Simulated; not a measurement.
# KAl3H9: from a guess to a relaxed structure, part 3 of 4

Where does this trial cell of KAl3H9 go when cell and atoms are let free, and does the end survive a random kick?

DFT PBE, scalar-relativistic, plane waves, PAW. Earlier steps stand in the parts before.

### Step 4. Relaxation on the finer mesh

The end of the coarse run is made exact in the group found at a tolerance of 0.06 Å and reduced to its primitive cell.

File input.yaml:

```yaml
crystal:
  lattice:
    - [3.5626807611, 0.0, 0.0]
    - [0.0, 6.7772272891, 0.0]
    - [0.0, 0.0, 5.785080435]
  atoms:
    - { symbol: K, position: [0.5, 0.5, 0.4675907687] }
    - { symbol: Al, position: [0.0, 0.2464016142, 0.0030559714] }
    - { symbol: Al, position: [0.0, 0.7535983858, 0.0030559714] }
    - { symbol: Al, position: [0.0, 0.0, 0.5347731908] }
    - { symbol: H, position: [0.5, 0.2507779149, 0.0175255806] }
    - { symbol: H, position: [0.0, 0.0, 0.9177684547] }
    - { symbol: H, position: [0.0, 0.5, 0.0908318459] }
    - { symbol: H, position: [0.0, 0.1874862602, 0.3038151892] }
    - { symbol: H, position: [0.0, 0.2825751134, 0.7111243545] }
    - { symbol: H, position: [0.5, 0.7492220851, 0.0175255806] }
    - { symbol: H, position: [0.0, 0.8125137398, 0.3038151892] }
    - { symbol: H, position: [0.0, 0.7174248866, 0.7111243545] }
    - { symbol: H, position: [0.5, 0.0, 0.5694795285] }
basis:
  ecutwfc: 420
kpoints:
  mp_grid: { grid: [10, 6, 8] }
hamiltonian:
  xc: pbe
scf:
  occupations: { method: gaussian, width: 0.1 }
output:
  forces: true
  stress: true
  eigenvalues: true
  write_density: true
  write_potential: true
  elf: true
  volumetric_format: npy
relax:
  adjacent_minimum: "off"
  f_tol: 0.01
  max_steps: 80
  cell: { stress_tol: 0.05 }
```

On the command line:

```
$ dft run input.yaml --threads 1 --pin off --max-ram 2560MiB --backend cpu --events-out ev --progress --plain --runs-dir out
```

What it wrote:

```text
Warning: RAYON_NUM_THREADS=1 ignored (pool sized by the plan → 1); use --threads N
Engine: dft, aarch64-unknown-linux-gnu
Pseudopotentials: kind: paw
Pseudopotential: K, paw, valence charge 9, recommended cutoff 420 eV (normal), K.paw
Pseudopotential: Al, paw, valence charge 3, recommended cutoff 420 eV (normal), Al.paw
Pseudopotential: H, paw, valence charge 1, recommended cutoff 420 eV (normal), H.paw
Functional definition: PBE
  parameter kappa = 0.804
  parameter beta = 0.06672455060314922
  exchange = pbe_x(kappa = kappa, mu = beta*pi^2/3)
  correlation = pbe_c(beta = beta)
Crystal: 13 atoms, lattice volume = 139.681 Å³
Basis set: ecut = 420 eV, 2731 PW (Γ), exchange–correlation on 48×96×80 points (8 copies of the dense FFT grid, shifted against one another)
Bands: 27, of which v1, the nominal top of the filled ones, is band 14 counted from 1 (13 counted from 0)
Symmetry: 4 space group operations
Space group: Pmm2 (ITA 25), of the structure as read, at distance tolerance 5.2e-5 Å
k-points: 120 of 480 (time reversal used)
Non-local potential: K, projectors of the file, l = 0: 3, l = 1: 2, l = 2: 2
Non-local potential: Al, projectors of the file, l = 0: 2, l = 1: 2, l = 2: 1
Non-local potential: H, projectors of the file, l = 0: 2, l = 1: 1
PAW form: soft (Blöchl's): semilocal exchange-correlation on the pseudo side does not see the compensation charge
PAW one-centre angular grid: K, 110 points (default); XC on 64 Gauss nodes
PAW one-centre angular grid: Al, 110 points (default); XC on 64 Gauss nodes
PAW one-centre angular grid: H, 110 points (default); XC on 64 Gauss nodes
Initial density: superposition of atomic densities (neutral atoms: chi_scale 0, normalization atom), corrected by the library's trained network
Initial wavefunctions: pseudopotential atomic-orbital guess
Functional: x = pbe(κ = 0.804, μ = 0.2195149727645171), c = pbe(β = 0.06672455060314922)
SCF iter   1: F=—  HF=-3293.306145 eV  |F-HF|=—  |Δ(HF+E_count)|=         —  Δρ=4.50e-3  dr2=8.30e-2  ethr=1.77e-3  ⟨swp⟩=7.5  Hψ=19645  notcnv=0  defer=149
preconditioner: auto → Kerker (q_TF=auto, 2.075 Å⁻¹)  [metal: Δε(μ)=0.025 eV  Ē_g=12.189 eV  σ=0.100 eV  W_gap=0.14  n_scr=20 (ndim 8)  ℏωp=15.7 eV  f_vac=0.000  D(μ)=0.46/eV (n_scr^D=0)]
SCF iter   2: F=—  HF=-3293.291459 eV  |F-HF|=—  |Δ(HF+E_count)|=   1.47e-2  Δρ=2.83e-3  dr2=3.71e-2  ethr=3.08e-4  ⟨swp⟩=1.0  Hψ=4200  notcnv=0  defer=178
SCF iter   3: F=—  HF=-3293.280167 eV  |F-HF|=—  |Δ(HF+E_count)|=   1.13e-2  Δρ=6.48e-4  dr2=1.64e-3  ethr=1.37e-4  ⟨swp⟩=2.3  Hψ=3422  notcnv=0  defer=178
SCF iter   4: F=—  HF=-3293.280063 eV  |F-HF|=—  |Δ(HF+E_count)|=   1.03e-4  Δρ=2.68e-4  dr2=2.77e-4  ethr=6.08e-6  ⟨swp⟩=2.4  Hψ=3836  notcnv=0  defer=178
SCF iter   5: F=—  HF=-3293.280098 eV  |F-HF|=—  |Δ(HF+E_count)|=   3.45e-5  Δρ=9.77e-5  dr2=4.00e-5  ethr=1.03e-6  ⟨swp⟩=2.3  Hψ=3894  notcnv=0  defer=178
SCF iter   6: F=—  HF=-3293.279801 eV  |F-HF|=—  |Δ(HF+E_count)|=   2.97e-4  Δρ=2.81e-5  dr2=4.21e-6  ethr=1.48e-7  ⟨swp⟩=2.1  Hψ=4177  notcnv=0  defer=630
SCF iter   7: F=—  HF=-3293.279802 eV  |F-HF|=—  |Δ(HF+E_count)|=   8.76e-7  Δρ=9.70e-6  dr2=4.52e-7  ethr=1.56e-8  ⟨swp⟩=2.2  Hψ=3503  notcnv=0  defer=634
SCF iter   8: F=-3293.279802 eV  HF=-3293.279802 eV  |F-HF|=1.81e-8  |Δ(HF+E_count)|=   2.30e-7  Δρ=3.19e-6  dr2=4.29e-8  ethr=3.70e-10  ⟨swp⟩=14.1  Hψ=23895  notcnv=0
SCF 1 converged in 8 iterations: F = -3293.279802 eV  dr2 = 4.29e-8
relax step   1: F+E_penalty+E_count = -3293.27980207 eV  Δ(F+E_penalty+E_count) = +0.000e0 eV  max|allowed force component| = 2.948e-2 eV/Å  Δτ_max = 0.0000 Å  P = +0.016 GPa  Ω = 139.681 Å³  (8 SCF iters, dr2 threshold 1.00e-7 eV, accepted)
Crystal: 13 atoms, lattice volume = 140.113 Å³
Basis set: ecut = 420 eV, 2739 PW (Γ), exchange–correlation on 48×96×80 points (8 copies of the dense FFT grid, shifted against one another)
Initial density: handed on by an earlier stage of this run
Initial wavefunctions: those handed on with the density
iter 1 solved again at ethr=7.59e-6 eV; its pass at ethr=3.10e-3 eV (dr2=2.05e-3 eV) is discarded
SCF iter   1: F=—  HF=-3293.280683 eV  |F-HF|=—  |Δ(HF+E_count)|=         —  Δρ=1.25e-3  dr2=2.11e-3  ethr=7.59e-6  ⟨swp⟩=2.0  Hψ=18090  notcnv=0
preconditioner: auto → Kerker (q_TF=auto, 2.074 Å⁻¹)  [metal: Δε(μ)=0.023 eV  Ē_g=9.891 eV  σ=0.100 eV  W_gap=0.13  n_scr=20 (ndim 8)  ℏωp=13.7 eV  f_vac=0.000  D(μ)=0.55/eV (n_scr^D=0)]
SCF iter   2: F=—  HF=-3293.280359 eV  |F-HF|=—  |Δ(HF+E_count)|=   3.24e-4  Δρ=6.91e-4  dr2=7.52e-4  ethr=7.59e-6  ⟨swp⟩=1.0  Hψ=3240  notcnv=0
SCF iter   3: F=—  HF=-3293.280147 eV  |F-HF|=—  |Δ(HF+E_count)|=   2.12e-4  Δρ=6.96e-5  dr2=2.40e-5  ethr=2.79e-6  ⟨swp⟩=2.2  Hψ=4190  notcnv=0
SCF iter   4: F=—  HF=-3293.279853 eV  |F-HF|=—  |Δ(HF+E_count)|=   2.95e-4  Δρ=3.57e-5  dr2=4.29e-6  ethr=8.90e-8  ⟨swp⟩=2.7  Hψ=4555  notcnv=0
SCF iter   5: F=—  HF=-3293.279853 eV  |F-HF|=—  |Δ(HF+E_count)|=   3.57e-7  Δρ=1.16e-5  dr2=4.87e-7  ethr=1.59e-8  ⟨swp⟩=2.4  Hψ=4427  notcnv=0
SCF iter   6: F=—  HF=-3293.279853 eV  |F-HF|=—  |Δ(HF+E_count)|=   2.06e-7  Δρ=4.21e-6  dr2=6.30e-8  ethr=1.80e-9  ⟨swp⟩=2.2  Hψ=4440  notcnv=0
SCF iter   7: F=-3293.279853 eV  HF=-3293.279853 eV  |F-HF|=2.01e-10  |Δ(HF+E_count)|=   1.64e-8  Δρ=1.14e-6  dr2=4.51e-9  ethr=2.01e-10  ⟨swp⟩=8.6  Hψ=15784  notcnv=0
SCF 2 converged in 7 iterations: F = -3293.279853 eV  dr2 = 4.51e-9
relax step   2: F+E_penalty+E_count = -3293.27985312 eV  Δ(F+E_penalty+E_count) = -5.105e-5 eV  max|allowed force component| = 2.397e-2 eV/Å  Δτ_max = 0.0163 Å  P = -0.034 GPa  Ω = 140.113 Å³  energy of the carried Pulay correction = -3.994e-4 eV  (7 SCF iters, dr2 threshold 5.43e-8 eV, accepted)
Crystal: 13 atoms, lattice volume = 139.900 Å³
iter 1 solved again at ethr=1.16e-6 eV; its pass at ethr=3.10e-3 eV (dr2=3.13e-4 eV) is discarded
SCF iter   1: F=—  HF=-3293.280830 eV  |F-HF|=—  |Δ(HF+E_count)|=         —  Δρ=4.59e-4  dr2=3.24e-4  ethr=1.16e-6  ⟨swp⟩=2.3  Hψ=17063  notcnv=0
preconditioner: auto → Kerker (q_TF=auto, 2.074 Å⁻¹)  [metal: Δε(μ)=0.024 eV  Ē_g=9.895 eV  σ=0.100 eV  W_gap=0.13  n_scr=20 (ndim 8)  ℏωp=13.7 eV  f_vac=0.000  D(μ)=0.55/eV (n_scr^D=0)]
SCF iter   2: F=—  HF=-3293.280779 eV  |F-HF|=—  |Δ(HF+E_count)|=   5.06e-5  Δρ=2.50e-4  dr2=1.18e-4  ethr=1.16e-6  ⟨swp⟩=1.0  Hψ=3240  notcnv=0
SCF iter   3: F=—  HF=-3293.280745 eV  |F-HF|=—  |Δ(HF+E_count)|=   3.36e-5  Δρ=2.84e-5  dr2=5.94e-6  ethr=4.38e-7  ⟨swp⟩=2.1  Hψ=4102  notcnv=0
SCF iter   4: F=—  HF=-3293.280447 eV  |F-HF|=—  |Δ(HF+E_count)|=   2.98e-4  Δρ=1.81e-5  dr2=1.12e-6  ethr=2.20e-8  ⟨swp⟩=2.0  Hψ=4385  notcnv=0
SCF iter   5: F=—  HF=-3293.280447 eV  |F-HF|=—  |Δ(HF+E_count)|=   7.75e-8  Δρ=5.86e-6  dr2=1.09e-7  ethr=4.16e-9  ⟨swp⟩=2.2  Hψ=4661  notcnv=0
SCF iter   6: F=-3293.280447 eV  HF=-3293.280447 eV  |F-HF|=1.76e-9  |Δ(HF+E_count)|=   2.80e-8  Δρ=2.20e-6  dr2=1.26e-8  ethr=1.33e-10  ⟨swp⟩=8.7  Hψ=16025  notcnv=0
SCF 3 converged in 6 iterations: F = -3293.280447 eV  dr2 = 1.26e-8
relax step   3: F+E_penalty+E_count = -3293.28044694 eV  Δ(F+E_penalty+E_count) = -5.938e-4 eV  max|allowed force component| = 1.071e-2 eV/Å  Δτ_max = 0.0064 Å  P = -0.012 GPa  Ω = 139.900 Å³  energy of the carried Pulay correction = -2.025e-4 eV  (6 SCF iters, dr2 threshold 3.59e-8 eV, accepted)
Crystal: 13 atoms, lattice volume = 139.847 Å³
iter 1 solved again at ethr=1.25e-7 eV; its pass at ethr=3.10e-3 eV (dr2=3.38e-5 eV) is discarded
SCF iter   1: F=—  HF=-3293.280855 eV  |F-HF|=—  |Δ(HF+E_count)|=         —  Δρ=1.72e-4  dr2=3.39e-5  ethr=1.25e-7  ⟨swp⟩=2.0  Hψ=15099  notcnv=0
preconditioner: auto → Kerker (q_TF=auto, 2.074 Å⁻¹)  [metal: Δε(μ)=0.023 eV  Ē_g=9.897 eV  σ=0.100 eV  W_gap=0.13  n_scr=20 (ndim 8)  ℏωp=13.7 eV  f_vac=0.000  D(μ)=0.56/eV (n_scr^D=0)]
SCF iter   2: F=—  HF=-3293.280554 eV  |F-HF|=—  |Δ(HF+E_count)|=   3.01e-4  Δρ=9.79e-5  dr2=1.30e-5  ethr=1.25e-7  ⟨swp⟩=1.0  Hψ=3240  notcnv=0
SCF iter   3: F=—  HF=-3293.280551 eV  |F-HF|=—  |Δ(HF+E_count)|=   3.07e-6  Δρ=1.08e-5  dr2=4.70e-7  ethr=4.83e-8  ⟨swp⟩=1.2  Hψ=3412  notcnv=0
SCF iter   4: F=—  HF=-3293.280550 eV  |F-HF|=—  |Δ(HF+E_count)|=   9.12e-7  Δρ=4.30e-6  dr2=1.33e-7  ethr=1.74e-9  ⟨swp⟩=1.8  Hψ=3999  notcnv=0
SCF iter   5: F=—  HF=-3293.280550 eV  |F-HF|=—  |Δ(HF+E_count)|=   2.75e-8  Δρ=1.93e-6  dr2=1.21e-8  ethr=4.92e-10  ⟨swp⟩=2.2  Hψ=3962  notcnv=0
SCF iter   6: F=-3293.280550 eV  HF=-3293.280550 eV  |F-HF|=3.76e-10  |Δ(HF+E_count)|=   1.49e-9  Δρ=5.43e-7  dr2=6.88e-10  ethr=2.66e-11  ⟨swp⟩=7.3  Hψ=12717  notcnv=0
SCF 4 converged in 6 iterations: F = -3293.280550 eV  dr2 = 6.88e-10
relax step   4: F+E_penalty+E_count = -3293.28054997 eV  Δ(F+E_penalty+E_count) = -1.030e-4 eV  max|allowed force component| = 9.902e-3 eV/Å  Δτ_max = 0.0023 Å  P = -0.006 GPa  Ω = 139.847 Å³  energy of the carried Pulay correction = -1.532e-4 eV  (6 SCF iters, dr2 threshold 7.17e-9 eV, accepted)
Initial wavefunctions: pseudopotential atomic-orbital guess (no wavefunctions were taken with the density)
iter 1 solved again at ethr=4.07e-7 eV; its pass at ethr=3.10e-3 eV (dr2=1.10e-4 eV) is discarded
SCF iter   1: F=—  HF=-3293.280957 eV  |F-HF|=—  |Δ(HF+E_count)|=         —  Δρ=3.62e-5  dr2=7.51e-8  ethr=4.07e-7  ⟨swp⟩=2.7  Hψ=26851  notcnv=0
eigensolver tolerance schedule: the retry pair's looser diagonalisation over-reported the residual by 1462.83 of it (diagonalisation noise at 0.24 of the residual, at the tolerance the schedule requests for it); recorded, not acted on — ethr = c·dr2/N_el stays at c = 1.0e-1
preconditioner: auto → Kerker (q_TF=auto, 2.074 Å⁻¹)  [metal: Δε(μ)=0.023 eV  Ē_g=9.898 eV  σ=0.100 eV  W_gap=0.13  n_scr=20 (ndim 8)  ℏωp=13.7 eV  f_vac=0.000  D(μ)=0.56/eV (n_scr^D=0)]
SCF iter   2: F=—  HF=-3293.280695 eV  |F-HF|=—  |Δ(HF+E_count)|=   2.63e-4  Δρ=1.83e-5  dr2=1.67e-8  ethr=2.78e-10  ⟨swp⟩=3.4  Hψ=5824  notcnv=0
SCF iter   3: F=—  HF=-3293.280704 eV  |F-HF|=—  |Δ(HF+E_count)|=   9.37e-6  Δρ=8.20e-6  dr2=4.21e-9  ethr=6.19e-11  ⟨swp⟩=2.6  Hψ=4634  notcnv=0
SCF iter   4: F=—  HF=-3293.280706 eV  |F-HF|=—  |Δ(HF+E_count)|=   2.33e-6  Δρ=3.21e-7  dr2=2.16e-10  ethr=1.56e-11  ⟨swp⟩=2.0  Hψ=4581  notcnv=0
SCF iter   5: F=-3293.280706 eV  HF=-3293.280706 eV  |F-HF|=1.05e-11  |Δ(HF+E_count)|=  4.00e-11  Δρ=1.25e-7  dr2=3.87e-11  ethr=1.00e-12  ⟨swp⟩=7.5  Hψ=13275  notcnv=0
SCF 5 converged in 5 iterations: F = -3293.280706 eV  dr2 = 3.87e-11
relax step   5: F+E_penalty+E_count = -3293.28070620 eV  Δ(F+E_penalty+E_count) = -1.562e-4 eV  max|allowed force component| = 9.946e-3 eV/Å  Δτ_max = 0.0000 Å  P = -0.005 GPa  Ω = 139.847 Å³  stress off target by 1.40e-2 GPa  SCF on the basis re-selected at this cell (its energy is not comparable with the rows above)  (5 SCF iters)
basis re-selected at this cell: Δ(F+E_penalty+E_count) = -1.562e-4 eV, ΔP = +0.001 GPa vs the last step (what re-selecting the basis moved, of the pressure what is left beyond the Pulay correction that the steps carried, after the strain that the cell walked since its last selection, with what the two solves' SCF thresholds leave and, on support functions, any second-order correction that the steps lacked; it is no measure of the basis error at this ecutwfc). This SCF's stress stands 1.40e-2 GPa from its target on what of the cell is left free (relax.cell.stress_tol is 5.00e-2 GPa) and its largest allowed force component is 9.95e-3 eV/Å (relax.f_tol is 1.00e-2 eV/Å): within both
SCF converged after 5 iterations
Free energy (F): -3293.280706 eV
Harris-Foulkes:  -3293.280706 eV  (|F-HF|=1.05e-11)
Internal energy: -3293.277926 eV  (E = F + TS)
E sigma→0 (E₀):  -3293.279316 eV
Entropy (-TS):   -0.002780 eV (-0.214 meV/atom)
Fermi energy:    4.679364 eV
--- Per-component energies (eV) ---
  E_band       = -143.678409
  E_kinetic    = 447.107526
  E_local      = -779.473709  (includes V_loc(G=0)·N_el)
  E_nonlocal   = 56.164107
  E_hartree    = 267.277051
  E_xc         = -335.661720
  E_vxc        = -356.696718  (∫ρ·V_xc dr)
  E_paw        = -2188.189199  (= ΣΔE_a)
  E_vpaw       = -45.322586  (= ΣTr[D̂ρ^β])
  E_aug_tail   = -0.011073  (compensation charges beyond the density's cutoff)
  E_ewald      = -760.490909
  E_smearing   = -0.002780  (= −TS)
  E_closure    = -0.000000  (closes the sum)
  Σ components = -3293.280706   (vs F -3293.280706, Δ=0.00e0)
--- Forces (eV/Å), atoms counted from 1 ---
  atom   1  K     -0.00000000     0.00000000    -0.00064659
  atom   2  Al     0.00000000     0.00135051    -0.00590568
  atom   3  Al    -0.00000000    -0.00135051    -0.00590568
  atom   4  Al     0.00000000    -0.00000000    -0.00994693
  atom   5  H      0.00000000    -0.00088785     0.00098393
  atom   6  H      0.00000000    -0.00000000    -0.00286735
  atom   7  H     -0.00000000    -0.00000000     0.00269106
  atom   8  H     -0.00000000    -0.00368426     0.00453781
  atom   9  H     -0.00000000     0.00238662     0.00481042
  atom  10  H     -0.00000000     0.00088785     0.00098393
  atom  11  H      0.00000000     0.00368426     0.00453781
  atom  12  H      0.00000000    -0.00238662     0.00481042
  atom  13  H     -0.00000000     0.00000000     0.00190860
  max |Σ_I F_I| component: 8.26e-6 eV/Å
--- Stress (GPa, compression-positive) ---
        0.010987      -0.000000      -0.000000
       -0.000000      -0.014002       0.000000
       -0.000000       0.000000      -0.011131
  P = ⅓ Tr σ = -0.0047 GPa (-0.047 kbar)
--- Band table (eV; the first three rows and the last of 120) ---
  k-point 0: bands = ["-27.3535", "-10.8787", "-10.8698", "-10.6747", "-6.3196", "-3.7867", "-3.3796", "-2.2030", "-1.3213", "-0.2851", "0.4964", "0.9028", "1.5295", "6.0648", "6.7875", "7.1798", "7.3611", "8.1603", "8.5861", "8.9589", "9.0508", "9.7299", "9.9587", "10.2823", "10.6927", "10.8504", "11.3151"]
  k-point 1: bands = ["-27.3535", "-10.8782", "-10.8727", "-10.6746", "-6.2626", "-3.7600", "-3.5850", "-2.2764", "-0.9984", "-0.6290", "0.8441", "0.8800", "1.5572", "6.0623", "6.8233", "7.2011", "7.4588", "8.1001", "8.6233", "8.6940", "8.7988", "9.5937", "9.9847", "10.4073", "10.8663", "10.9935", "11.1823"]
  k-point 2: bands = ["-27.3535", "-10.8799", "-10.8769", "-10.6746", "-6.1002", "-4.0478", "-3.6895", "-2.2821", "-1.1063", "-0.4796", "0.7856", "1.4565", "1.5945", "6.0871", "6.9234", "7.2610", "7.5734", "7.9726", "8.0082", "8.4743", "8.7241", "9.3271", "10.2212", "10.4098", "10.8784", "10.9784", "11.0370"]
  k-point 119: bands = ["-27.3113", "-11.1438", "-10.7946", "-10.7945", "-3.8310", "-3.2347", "-3.0010", "-1.6923", "-1.4672", "-1.3548", "-1.3006", "0.8863", "1.1133", "4.6860", "5.5245", "5.7371", "6.5802", "7.4029", "7.5260", "7.5983", "8.4567", "8.4807", "9.2893", "9.5999", "9.9434", "10.6241", "11.3721"]
--- Relaxed structure (4 steps of the walk, 4 accepted, 1 SCFs on fresh bases) ---
  F+E_penalty+E_count = -3293.28070620 eV   max|allowed force component| = 9.946e-3 eV/Å   (the final SCF, on the basis selected at the relaxed cell)
  cell:  # Å, volume = 139.8468 Å³
    - [3.565292022631843, 0.0, 0.0]
    - [0.0, 6.764416374598238, 0.0]
    - [0.0, 0.0, 5.7986517221348155]
  atoms:
    - { symbol: K, position: [0.5, 0.5000000000000001, 0.4659704393777099] }
    - { symbol: Al, position: [1.049331662551234e-35, 0.24649861571228898, 0.0034502974665859857] }
    - { symbol: Al, position: [1.2020207899193689e-36, 0.7535013842877113, 0.0034502974665859857] }
    - { symbol: Al, position: [-3.021295498986525e-36, -9.844753738556694e-21, 0.5342451499509302] }
    - { symbol: H, position: [0.5, 0.25103583276817737, 0.01784548576458327] }
    - { symbol: H, position: [-3.021295498986525e-36, -9.844753738556694e-21, 0.9173343931017333] }
    - { symbol: H, position: [-3.021295498986525e-36, 0.5000000000000001, 0.09228149187653732] }
    - { symbol: H, position: [3.736010563262907e-36, 0.1862631890276299, 0.3030438691622753] }
    - { symbol: H, position: [-3.021295498986526e-36, 0.28380782427692614, 0.7125259694136105] }
    - { symbol: H, position: [0.5, 0.748964167231823, 0.01784548576458327] }
    - { symbol: H, position: [3.736010563262907e-36, 0.8137368109723703, 0.3030438691622753] }
    - { symbol: H, position: [1.0493316625512337e-35, 0.7161921757230741, 0.7125259694136105] }
    - { symbol: H, position: [0.5, -9.844753738556694e-21, 0.5679232620789806] }
```

It took 3 min on 1 thread of Arm Neoverse V2, shared host; peak memory 0.64 GiB.

The steps of the relaxation:

```csv
step,energy from step 1 (eV/cell),largest force component (eV/Å),pressure (GPa),volume (Å³)
1,0.0000,0.0295,0.02,139.68
2,-0.0001,0.0240,-0.03,140.11
3,-0.0006,0.0107,-0.01,139.90
4,-0.0007,0.0099,-0.01,139.85
5,-0.0009,0.0099,0.00,139.85
```

Step 1 is the start. Step 5 repeats the geometry before it on a plane-wave basis chosen anew for that cell, so its energy need not be comparable with the rows above.

|  | before | after | change |
| --- | --- | --- | --- |
| a (Å) | 3.563 | 3.565 | +0.1 % |
| b (Å) | 6.777 | 6.764 | -0.2 % |
| c (Å) | 5.785 | 5.799 | +0.2 % |
| volume (Å³/atom) | 10.74 | 10.76 | +0.1 % |
| shortest distance (Å) | 1.707 | 1.706 | 0.0 % |
| space group (0.01 Å) | Pmm2 | Pmm2 | same |

The run keeps the 4 symmetry operations of the start, so it could not have lowered the symmetry.

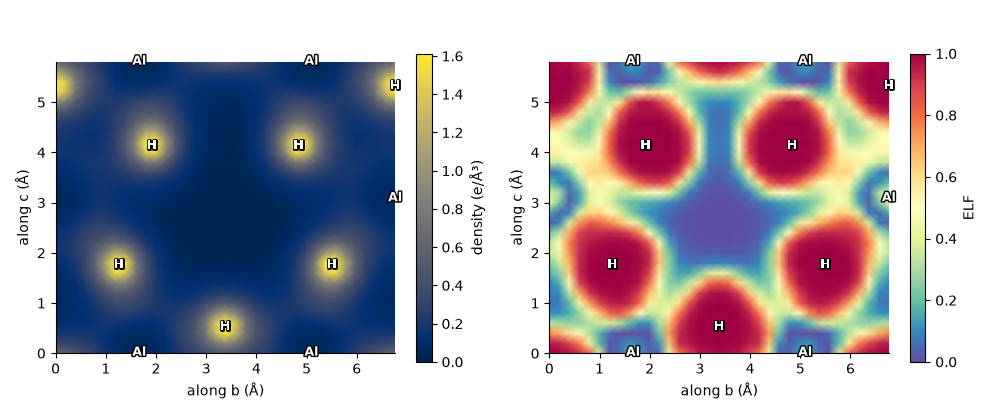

Density (left) and ELF (right) in a lattice plane of the grid's cell (edges 6.76 and 5.80 Å, at 0.000 of the third edge), which holds Al and H. Only atoms in the plane are labelled; the density scale stops at 1.61 e/Å³. Both are smooth fields of the valence electrons: close to the nuclei they are not physical.

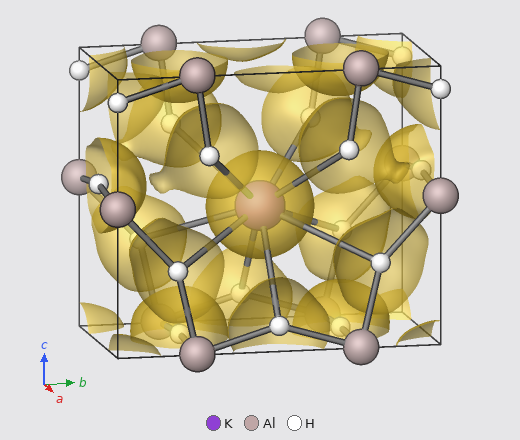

Surface of ELF = 0.56, drawn in one cell.

Outside the cores ELF peaks at 1.00 at H; 0.62 on the Al–H line, 0.9 Å from Al.

### Step 5. Kick test: the unmoved cell on a coarse mesh

File input.yaml:

```yaml
crystal:
  lattice:
    - [-3.5652920226, 0.0, 0.0]
    - [0.0, 0.0, -5.7986517221]
    - [0.0, -6.7644163746, 0.0]
  atoms:
    - { symbol: K, position: [0.5, 0.5340295606, 0.5] }
    - { symbol: Al, position: [1.0, 0.9965497025, 0.7535013843] }
    - { symbol: Al, position: [1.0, 0.9965497025, 0.2464986157] }
    - { symbol: Al, position: [0.0, 0.46575485, 0.0] }
    - { symbol: H, position: [0.5, 0.9821545142, 0.7489641672] }
    - { symbol: H, position: [0.0, 0.0826656069, 0.0] }
    - { symbol: H, position: [0.0, 0.9077185081, 0.5] }
    - { symbol: H, position: [1.0, 0.6969561308, 0.813736811] }
    - { symbol: H, position: [0.0, 0.2874740306, 0.7161921757] }
    - { symbol: H, position: [0.5, 0.9821545142, 0.2510358328] }
    - { symbol: H, position: [1.0, 0.6969561308, 0.186263189] }
    - { symbol: H, position: [1.0, 0.2874740306, 0.2838078243] }
    - { symbol: H, position: [0.5, 0.4320767379, 0.0] }
basis:
  ecutwfc: 420
kpoints:
  mp_grid: { grid: [6, 4, 4] }
hamiltonian:
  xc: pbe
scf:
  occupations: { method: gaussian, width: 0.2 }
  lower_state_search: "off"
output:
  forces: true
  stress: true
  eigenvalues: true
```

On the command line:

```
$ dft run input.yaml --threads 1 --pin off --max-ram 2560MiB --backend cpu --events-out ev --progress --plain --runs-dir out
```

What it wrote, shortened:

```text
[...]
SCF converged after 8 iterations
Free energy (F): -3293.310886 eV
[...]
E sigma→0 (E₀):  -3293.305198 eV
Entropy (-TS):   -0.011375 eV (-0.875 meV/atom)
Fermi energy:    4.718808 eV
[...]
--- Forces (eV/Å), atoms counted from 1 ---
  atom   1  K      0.00000000     0.00000000    -0.00143723
  atom   2  Al     0.00000000     0.01212693    -0.00740830
  atom   3  Al    -0.00000000    -0.01212693    -0.00740830
[...]
  atom   6  H      0.00000000    -0.00000000    -0.00378912
  atom   7  H      0.00000000     0.00000000     0.00591282
  atom   8  H      0.00000000    -0.00025453     0.01106306
[...]
--- Stress (GPa, compression-positive) ---
       -0.045382      -0.000000      -0.000000
       -0.000000       0.079260       0.000000
       -0.000000       0.000000      -0.081423
  P = ⅓ Tr σ = -0.0158 GPa (-0.158 kbar)
--- Band table (eV; the first three rows and the last of 36) ---
[... band rows left out ...]
[...]
```

It took 11 s on 1 thread of Arm Neoverse V2, shared host; peak memory 0.38 GiB.

The cell holds 13 atoms.

(Continued in part 4 of 4.)
